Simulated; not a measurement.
# Mg6Ti3Ga5Cu3Si3: random occupations of a lattice

The task, for Mg6Ti3Ga5Cu3Si3: place the elements on a lattice in several ways and compare the relaxed cells.

All numbers below are computed with an electronic-structure code (DFT PBE, scalar-relativistic, plane waves, PAW).

### 1 The starting structure

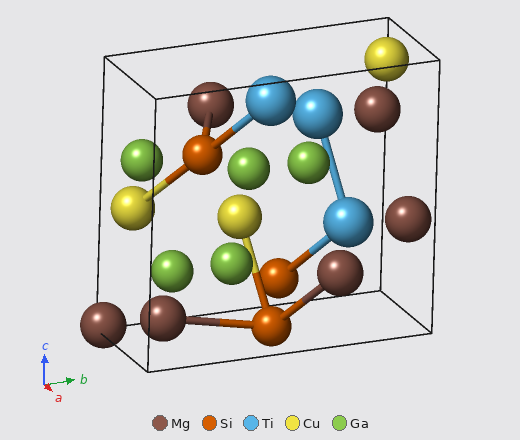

Start, viewed slightly off an axis; magnesium brown, silicon orange, titanium blue, copper yellow, gallium green. Each atom of the cell is drawn once.

The sites of an ideal bcc lattice, at a guessed lattice constant, take 3 Cu, 3 Ti, 5 Ga, 3 Si, 6 Mg (sublattices apart by semicolons), with a shake of 0.02 Å. Warren-Cowley parameters of the first shell (negative: unlike neighbours preferred): Cu-Ga +0.00, Cu-Mg +0.03, Cu-Si +0.17, Cu-Ti -0.11, Ga-Mg +0.00, Ga-Si +0.00. In a cell this small the draw can fall short of the order aimed at.

Its coordinates follow in the input file.

### 2 Relaxing on a coarse mesh

A cheap relaxation: coarse mesh, no symmetry, loose thresholds.

Input file input.yaml:

```yaml
crystal:
  lattice:
    - [-4.9852398, 4.9852398, -1.6617466]
    - [-4.9852398, -1.6617466, 4.9852398]
    - [1.6617466, 4.9852398, 4.9852398]
  atoms:
    - { symbol: Mg, position: [0.9977725989, 0.0007525348, 0.996685388] }
    - { symbol: Mg, position: [0.6016040578, 0.0988730581, 0.1011668617] }
    - { symbol: Mg, position: [0.7013227036, 0.7019525576, 0.1971771037] }
    - { symbol: Mg, position: [0.9014502642, 0.8992631312, 0.3975065361] }
    - { symbol: Mg, position: [0.3029994827, 0.3007611286, 0.807542245] }
    - { symbol: Mg, position: [0.7994825248, 0.7980313645, 0.7983082552] }
    - { symbol: Si, position: [0.4985661943, 0.5016622266, 0.999239296] }
    - { symbol: Si, position: [0.1010789812, 0.5957893232, 0.0993510168] }
    - { symbol: Si, position: [0.7010202857, 0.2023690984, 0.7011777584] }
    - { symbol: Ti, position: [0.298540804, 0.8002039195, 0.3064141001] }
    - { symbol: Ti, position: [0.1989653487, 0.6989640915, 0.7015665039] }
    - { symbol: Ti, position: [0.9018138895, 0.4011725371, 0.9020646601] }
    - { symbol: Cu, position: [0.39802623, 0.3969657976, 0.3992945691] }
    - { symbol: Cu, position: [0.4973032159, 0.0002733714, 0.5026551507] }
    - { symbol: Cu, position: [0.3960542369, 0.9005373849, 0.9041428833] }
    - { symbol: Ga, position: [0.2009305601, 0.2007579074, 0.1972669605] }
    - { symbol: Ga, position: [0.8008647775, 0.2989613819, 0.3044671913] }
    - { symbol: Ga, position: [4.37807e-05, 0.4983044365, 0.4986388717] }
    - { symbol: Ga, position: [0.1024098444, 0.1003884244, 0.6023177308] }
    - { symbol: Ga, position: [0.6004421833, 0.5977429043, 0.5998129357] }
  symmetry: { detect: false }
basis:
  ecutwfc: 420
kpoints:
  mp_grid: { grid: [2, 2, 2], shift: [0.5, 0.5, 0.5] }
hamiltonian:
  xc: pbe
scf:
  occupations: { method: gaussian, width: 0.1 }
  lower_state_search: "off"
output:
  forces: true
  stress: true
  eigenvalues: true
relax:
  adjacent_minimum: "off"
  f_tol: 0.04
  max_steps: 50
  cell: { stress_tol: 0.3 }
```

Command:

```sh
> dft run input.yaml --threads 4 --pin off --max-ram 9216MiB --backend cpu --events-out ev --progress --plain --runs-dir out
```

Standard output, shortened:

```text
Warning: RAYON_NUM_THREADS=4 ignored (pool sized by the plan → 4); use --threads N
[...]
Pseudopotentials: kind: paw
Pseudopotential: Mg, paw, valence charge 10, recommended cutoff 420 eV (normal), Mg.paw
Pseudopotential: Si, paw, valence charge 4, recommended cutoff 420 eV (normal), Si.paw
Pseudopotential: Ti, paw, valence charge 12, recommended cutoff 420 eV (normal), Ti.paw
Pseudopotential: Cu, paw, valence charge 19, recommended cutoff 420 eV (normal), Cu.paw
Pseudopotential: Ga, paw, valence charge 13, recommended cutoff 420 eV (normal), Ga.paw
Functional definition: PBE
[...]
Crystal: 20 atoms, lattice volume = 367.100 Å³
[...]
relax step   2: F+E_penalty+E_count = -59739.50680526 eV  Δ(F+E_penalty+E_count) = -1.726e0 eV  max|allowed force component| = 4.973e-1 eV/Å  Δτ_max = 0.1565 Å  P = -0.214 GPa  Ω = 334.351 Å³  energy of the carried Pulay correction = +6.200e-3 eV  (10 SCF iters, dr2 threshold 2.00e-6 eV, accepted)
[...]
relax step   3: F+E_penalty+E_count = -59740.09691537 eV  Δ(F+E_penalty+E_count) = -5.901e-1 eV  max|allowed force component| = 3.855e-1 eV/Å  Δτ_max = 0.1947 Å  P = +1.498 GPa  Ω = 329.297 Å³  energy of the carried Pulay correction = +7.209e-3 eV  (9 SCF iters, dr2 threshold 2.00e-6 eV, accepted)
[... from here on, the SCF cycles and remarks between the steps are left out ...]
```

### 3 More of the same log: elements placed on the bcc lattice at random

Output, continued, shortened:

```text
relax step   4: F+E_penalty+E_count = -59740.41099405 eV  Δ(F+E_penalty+E_count) = -3.141e-1 eV  max|allowed force component| = 4.859e-1 eV/Å  Δτ_max = 0.1954 Å  P = +0.692 GPa  Ω = 335.639 Å³  energy of the carried Pulay correction = +5.945e-3 eV  (9 SCF iters, dr2 threshold 2.00e-6 eV, accepted)
[...]
--- Forces (eV/Å), atoms counted from 1 ---
  atom   1  Mg     0.00763661    -0.00084379    -0.00324333
  atom   2  Mg     0.00692143     0.00597846     0.00092199
  atom   3  Mg    -0.00338807    -0.00427853     0.00501970
  atom   4  Mg     0.00940794    -0.00619473     0.00272770
  atom   5  Mg     0.00837289     0.00680895    -0.00160624
  atom   6  Mg    -0.00646507     0.00031555     0.00822993
  atom   7  Si    -0.00079911    -0.00085222     0.00255288
  atom   8  Si    -0.00917613    -0.00448206    -0.00078993
[...]
```

### 4 The output, continued: elements placed on the bcc lattice at random

Output, continued:

```text
  atom  19  Ga    -0.00980910     0.00371853     0.00297233
  atom  20  Ga     0.00162465    -0.00440742    -0.00472870
  max |Σ_I F_I| component: 1.62e-6 eV/Å
--- Stress (GPa, compression-positive) ---
       -0.048306       0.003047       0.018321
        0.003047      -0.027297       0.006851
        0.018321       0.006851      -0.063561
  P = ⅓ Tr σ = -0.0464 GPa (-0.464 kbar)
--- Band table (eV) ---
  k-point 0: bands = ["-103.3035", "-103.2105", "-103.0913", "-66.2794", "-66.0067", "-65.9511", "-65.9179", "-65.8378", "-65.6694", "-60.7052", "-60.6815", "-60.6174", "-60.6130", "-60.5712", "-60.5389", "-60.5248", "-60.4697", "-60.3838", "-47.1523", "-47.0209", "-46.9690", "-33.0589", "-33.0282", "-33.0132", "-32.7806", "-32.7640", "-32.7394", "-32.7245", "-32.7063", "-32.6867", "-32.6857", "-32.6794", "-32.6548", "-32.6032", "-32.5997", "-32.5734", "-32.4426", "-32.4296", "-32.3977", "-23.4997", "-23.3970", "-23.3929", "-23.3810", "-23.3223", "-23.2919", "-23.2793", "-23.2616", "-23.1420", "-5.0440", "-5.0289", "-5.0108", "-4.9961", "-4.9749", "-4.9254", "-4.8465", "-4.8327", "-4.7998", "-4.7935", "-4.7910", "-4.7807", "-4.7598", "-4.7371", "-4.7362", "-4.7288", "-4.7081", "-4.6903", "-4.6768", "-4.6682", "-4.6625", "-4.6603", "-4.6537", "-4.6444", "-4.6173", "-0.1340", "1.0017", "1.3617", "1.9223", "2.8289", "3.4212", "3.6309", "3.8559", "4.9485", "5.0710", "5.6918", "5.8319", "5.9804", "6.0364", "6.1215", "6.2043", "6.2741", "6.3304", "6.3944", "6.4451", "6.5142", "6.5224", "6.6516", "6.7266", "6.8193", "6.8965", "6.9885", "7.1046", "7.2660", "7.3531", "7.6750", "7.7804", "7.8752", "8.1338", "8.5121", "8.7286", "8.8438", "8.9486", "9.2445", "9.3900", "9.6481", "9.7232", "9.9915", "10.0713", "10.2991", "10.4813", "10.7662", "10.8731", "11.0260", "11.2383", "11.3405", "11.4398", "11.6303", "11.8646", "12.1131", "12.1523", "12.3357", "12.4100", "12.6172", "12.9132", "13.0377", "13.2094", "13.5690", "13.7597", "13.9047"]
  k-point 1: bands = ["-103.3035", "-103.2105", "-103.0913", "-66.2794", "-66.0067", "-65.9511", "-65.9179", "-65.8378", "-65.6694", "-60.7052", "-60.6815", "-60.6174", "-60.6130", "-60.5712", "-60.5389", "-60.5248", "-60.4697", "-60.3838", "-47.1523", "-47.0209", "-46.9690", "-33.0589", "-33.0282", "-33.0132", "-32.7806", "-32.7640", "-32.7394", "-32.7245", "-32.7063", "-32.6867", "-32.6857", "-32.6794", "-32.6548", "-32.6032", "-32.5997", "-32.5734", "-32.4426", "-32.4296", "-32.3977", "-23.4997", "-23.3970", "-23.3929", "-23.3810", "-23.3223", "-23.2919", "-23.2793", "-23.2615", "-23.1420", "-5.0440", "-5.0289", "-5.0108", "-4.9962", "-4.9749", "-4.9255", "-4.8465", "-4.8325", "-4.8001", "-4.7938", "-4.7912", "-4.7803", "-4.7597", "-4.7373", "-4.7358", "-4.7292", "-4.7082", "-4.6901", "-4.6767", "-4.6683", "-4.6624", "-4.6604", "-4.6535", "-4.6445", "-4.6171", "-0.0524", "0.8181", "1.4221", "1.7626", "2.9257", "3.4890", "3.8563", "4.0981", "4.7076", "4.9603", "5.6914", "5.7969", "5.9378", "6.0479", "6.1356", "6.2056", "6.3046", "6.3497", "6.3990", "6.4592", "6.5100", "6.5667", "6.6243", "6.6916", "6.7605", "6.8558", "6.9750", "7.0809", "7.3298", "7.4067", "7.6662", "7.8481", "7.9363", "8.0908", "8.3004", "8.4575", "8.6309", "8.9888", "9.0698", "9.2912", "9.6021", "9.7773", "10.0367", "10.2655", "10.4889", "10.7164", "10.8057", "10.9693", "11.0877", "11.1658", "11.3430", "11.5573", "11.6116", "11.8749", "12.0607", "12.2353", "12.3474", "12.6124", "12.8787", "12.9906", "13.1217", "13.4876", "13.5512", "13.6834", "13.9059"]
  k-point 2: bands = ["-103.3035", "-103.2105", "-103.0913", "-66.2794", "-66.0067", "-65.9511", "-65.9179", "-65.8378", "-65.6694", "-60.7052", "-60.6815", "-60.6174", "-60.6130", "-60.5712", "-60.5389", "-60.5248", "-60.4697", "-60.3838", "-47.1523", "-47.0209", "-46.9690", "-33.0589", "-33.0282", "-33.0132", "-32.7806", "-32.7640", "-32.7394", "-32.7245", "-32.7063", "-32.6867", "-32.6857", "-32.6794", "-32.6548", "-32.6032", "-32.5997", "-32.5734", "-32.4426", "-32.4296", "-32.3977", "-23.4997", "-23.3970", "-23.3929", "-23.3810", "-23.3223", "-23.2919", "-23.2793", "-23.2616", "-23.1420", "-5.0441", "-5.0290", "-5.0108", "-4.9963", "-4.9752", "-4.9249", "-4.8458", "-4.8319", "-4.8016", "-4.7920", "-4.7910", "-4.7820", "-4.7599", "-4.7376", "-4.7362", "-4.7289", "-4.7081", "-4.6902", "-4.6769", "-4.6685", "-4.6620", "-4.6600", "-4.6536", "-4.6446", "-4.6170", "0.0032", "0.9462", "1.0536", "1.7466", "3.1768", "3.5174", "3.8275", "4.2829", "4.8287", "5.1780", "5.4605", "5.6360", "5.9453", "6.0413", "6.1214", "6.2357", "6.2689", "6.3356", "6.3788", "6.4192", "6.4998", "6.5420", "6.6322", "6.6640", "6.6846", "6.8043", "6.9191", "7.1167", "7.1879", "7.3795", "7.4914", "7.7120", "7.8427", "8.1112", "8.2698", "8.4902", "8.5507", "9.2367", "9.3184", "9.5266", "9.6857", "9.8179", "10.1658", "10.2885", "10.4320", "10.5762", "10.7373", "10.9407", "11.0643", "11.2897", "11.3712", "11.4820", "11.6952", "11.7649", "12.0394", "12.2834", "12.5814", "12.7648", "12.8409", "13.1841", "13.2661", "13.3763", "13.4730", "13.7685", "13.9305"]
  k-point 3: bands = ["-103.3035", "-103.2105", "-103.0913", "-66.2794", "-66.0067", "-65.9511", "-65.9179", "-65.8378", "-65.6694", "-60.7052", "-60.6815", "-60.6174", "-60.6130", "-60.5712", "-60.5389", "-60.5248", "-60.4697", "-60.3838", "-47.1523", "-47.0209", "-46.9690", "-33.0589", "-33.0282", "-33.0132", "-32.7806", "-32.7640", "-32.7394", "-32.7245", "-32.7063", "-32.6867", "-32.6857", "-32.6794", "-32.6548", "-32.6032", "-32.5997", "-32.5734", "-32.4426", "-32.4296", "-32.3977", "-23.4997", "-23.3970", "-23.3929", "-23.3810", "-23.3223", "-23.2919", "-23.2793", "-23.2615", "-23.1420", "-5.0441", "-5.0290", "-5.0108", "-4.9963", "-4.9751", "-4.9249", "-4.8459", "-4.8321", "-4.8011", "-4.7920", "-4.7906", "-4.7824", "-4.7599", "-4.7377", "-4.7359", "-4.7289", "-4.7082", "-4.6904", "-4.6767", "-4.6688", "-4.6618", "-4.6606", "-4.6534", "-4.6443", "-4.6171", "-0.0725", "0.8741", "1.2861", "1.9435", "2.9681", "3.3185", "3.7390", "4.3514", "4.6594", "5.1903", "5.3991", "5.6435", "5.9362", "6.0887", "6.1308", "6.2052", "6.2808", "6.3325", "6.4121", "6.4453", "6.4625", "6.5763", "6.6320", "6.6829", "6.7359", "6.8081", "6.9034", "7.0703", "7.2337", "7.4881", "7.5694", "7.8515", "8.0009", "8.2944", "8.4340", "8.6409", "8.7934", "9.1612", "9.3277", "9.4442", "9.6029", "9.7660", "9.9990", "10.0710", "10.2852", "10.5593", "10.6987", "10.9009", "10.9497", "11.2420", "11.4061", "11.4879", "11.6860", "11.7462", "11.9065", "12.1532", "12.3994", "12.5649", "12.8912", "13.0825", "13.1718", "13.3799", "13.5309", "13.6140", "13.8479"]
--- Relaxed structure (33 steps of the walk, 29 accepted, 2 SCFs on fresh bases) ---
  F+E_penalty+E_count = -59742.59986432 eV   max|allowed force component| = 2.635e-2 eV/Å   (the final SCF, on the basis selected at the relaxed cell)
  cell:  # Å, volume = 348.2957 Å³
    - [-5.6500876654580585, 4.390279885300026, -1.7825578102250412]
    - [-5.753144952480068, -1.5221151837746483, 5.480779625717231]
    - [1.4646393776057192, 3.777219572989625, 4.764662026384821]
  atoms:
    - { symbol: Mg, position: [1.0192875394001946, -0.016822733693235614, 0.9326482172983174] }
    - { symbol: Mg, position: [0.6102473009806001, 0.18144889011415516, 0.06733784733948776] }
    - { symbol: Mg, position: [0.6332344478502898, 0.7988117315420256, 0.29710110619869384] }
    - { symbol: Mg, position: [0.9344953528821562, 0.976264923368011, 0.43004110341615787] }
    - { symbol: Mg, position: [0.2809175656964983, 0.27599275419163105, 0.6889247022743629] }
    - { symbol: Mg, position: [0.7228087028045047, 0.8059460349342386, 0.7913611935576033] }
    - { symbol: Si, position: [0.5355956102571664, 0.5564108177538376, 1.0635224596979123] }
    - { symbol: Si, position: [0.001129369547926251, 0.6084806613178504, 0.13775867563379712] }
    - { symbol: Si, position: [0.7345421583880366, 0.20464134702863973, 0.6705686931649739] }
    - { symbol: Ti, position: [0.26537936080658897, 0.700533011064014, 0.31387125056186266] }
    - { symbol: Ti, position: [0.2025710262840334, 0.6482660267641562, 0.8098415916914546] }
    - { symbol: Ti, position: [0.8922858133700967, 0.4036750562511172, 0.9177547899953757] }
    - { symbol: Cu, position: [0.3047136394751687, 0.38049059788783335, 0.19146083251179805] }
    - { symbol: Cu, position: [0.5355877518158331, 0.09021106934465081, 0.4784305667828679] }
    - { symbol: Cu, position: [0.39179858388512595, 0.8877473128195557, 0.9553082281127907] }
    - { symbol: Ga, position: [0.24228131132744213, 0.10333319874164595, 0.1716006423963429] }
    - { symbol: Ga, position: [0.8532128535366486, 0.3623671616183496, 0.34019013252567687] }
    - { symbol: Ga, position: [-0.021831880081228994, 0.5920674112957246, 0.5377902966717713] }
    - { symbol: Ga, position: [0.31926789530111255, -0.08982073626149462, 0.5748516485427562] }
    - { symbol: Ga, position: [0.543167560671806, 0.523682043417294, 0.6464320397259964] }
```

It took 5.3 min on 4 threads of Intel Xeon Platinum 8375C at 2.90GHz (Ice Lake), shared host; peak memory 1.4 GiB.

The steps of the relaxation, one in 2:

| step | energy from step 1 (eV/cell) | largest force component (eV/Å) | pressure (GPa) | volume (Å³) |
| --- | --- | --- | --- | --- |
| 1 | 0.0000 | 0.6831 | -5.63 | 367.10 |
| 3 | -2.3164 | 0.3855 | 1.50 | 329.30 |
| 5 | -2.9116 | 0.2688 | 0.45 | 337.05 |
| 7 | -3.3559 | 0.2385 | 0.61 | 339.81 |
| 9x | -3.4624 | 0.4406 | 0.63 | 345.08 |
| 11 | -3.6679 | 0.1929 | 0.08 | 345.51 |
| 13 | -3.9187 | 0.4285 | 0.12 | 348.79 |
| 15 | -4.2924 | 0.2186 | 0.03 | 350.30 |
| 17 | -4.5687 | 0.2259 | -0.03 | 350.28 |
| 19 | -4.6307 | 0.0895 | -0.14 | 350.60 |
| 21 | -4.6790 | 0.1044 | -0.03 | 350.03 |
| 23 | -4.7300 | 0.1126 | -0.04 | 348.96 |
| 25 | -4.7594 | 0.0669 | -0.04 | 347.89 |
| 27 | -4.7705 | 0.0812 | -0.05 | 347.96 |
| 29x | -4.7624 | 0.1955 | 0.00 | 346.83 |
| 31 | -4.7860 | 0.0392 | 0.02 | 346.88 |
| 33x | -4.7627 | 0.1824 | -0.70 | 352.07 |
| 35 | -4.8193 | 0.0264 | -0.05 | 348.30 |

Step 1 is the start. Steps 32, 35 repeat the geometry before on a plane-wave basis chosen anew for that cell, so the energy can jump there without any move; the table keeps such jumps. 4 steps were tried and not accepted (9, 18, 29, 33; marked x where the table lists them).

| input's cell | before | after | change |
| --- | --- | --- | --- |
| a (Å) | 7.243 | 7.374 | +1.8 % |
| b (Å) | 7.243 | 8.090 | +11.7 % |
| c (Å) | 7.243 | 6.254 | -13.7 % |
| α (°) | 80.92 | 76.35 | -4.56° |
| β (°) | 80.92 | 90.23 | +9.32° |
| γ (°) | 80.92 | 74.39 | -6.53° |
| volume (Å³/atom) | 18.35 | 17.41 | -5.1 % |

The atom that moved most is Ga19, by 1.94 Å, apart from the change of the cell.

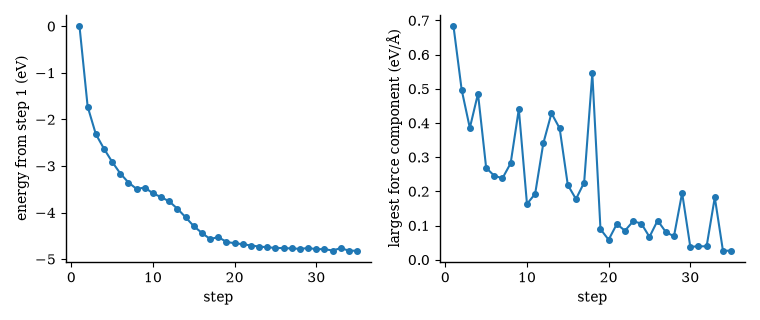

Energy and largest force along the relaxation.

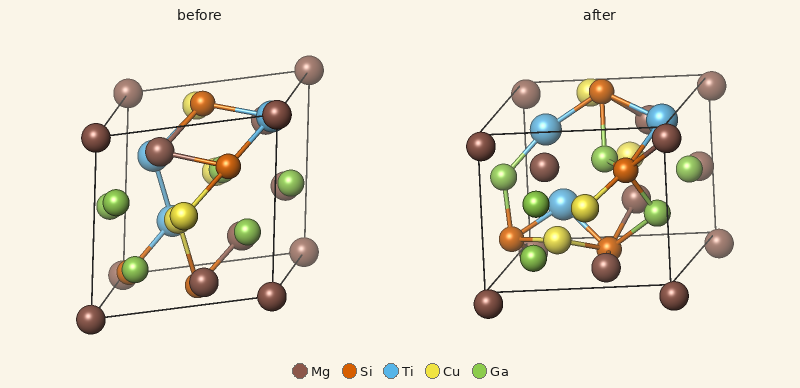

Before and after, at one scale, seen slightly off an axis. One cell is drawn; atoms on the faces stand again on the opposite ones.

[end of part 1 of 4]
